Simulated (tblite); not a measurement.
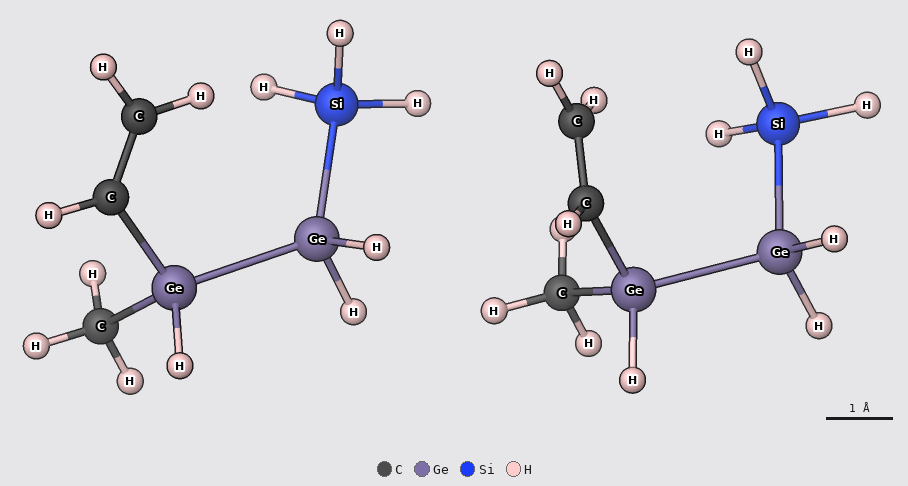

Two geometries of C$_{3}$H$_{12}$Ge$_{2}$Si, drawn at one scale. One is the start of a relaxation, the other its converged end. The picture is a ball-and-stick view, seen at a tilt.

All numbers below come from GFN2-xTB geometry optimisation, gas phase in tblite 0.8.0. 

Q: Which one is relaxed?

A: The left one is the relaxed one. An H atom moves most after the best rigid fit: 1.31 Å. Largest moves by element: H 1.31 Å, C 0.53 Å, Si 0.35 Å, Ge 0.29 Å. Some distances before and after: Ge–H 1.551 → 1.518 Å, C–Ge 1.950 → 1.982 Å, Ge–Ge 2.385 → 2.416 Å, Ge–Si 2.318 → 2.347 Å. Bond angles that change, for instance: Ge–Ge–Si 109.0° → 121.6°, H–Ge–H 110.5° → 99.3°, C–Ge–H 110.0° → 105.9°. Among other motions, groups turn about C–Ge by about 60°. Over 191 geometry steps the energy falls by 22.9 kJ/mol. The run took 1.2 s on 1 thread of Arm Neoverse V2 (shared host).
